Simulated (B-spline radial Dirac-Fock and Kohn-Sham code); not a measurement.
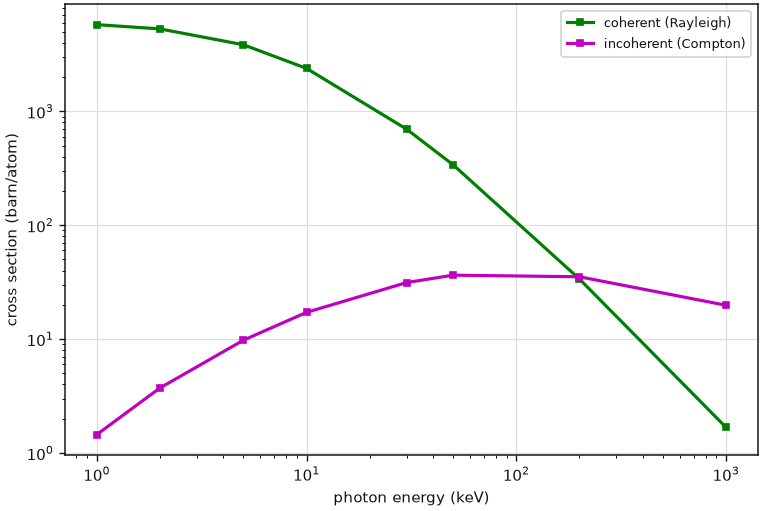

Coherent and incoherent photon scattering cross sections against photon energy, computed at the marked points and joined by straight lines. It refers to the ion Cm⁺ ([Rn] 5f7 7s1 7p1), which is not the ground configuration. Computed with a B-spline radial atomic code: Thomson × f² and Klein–Nishina × S on Dirac–Fock densities, without anomalous dispersion.

What are the two cross sections at 30.00 keV?

Coherent 697 b, incoherent 31.4 b.
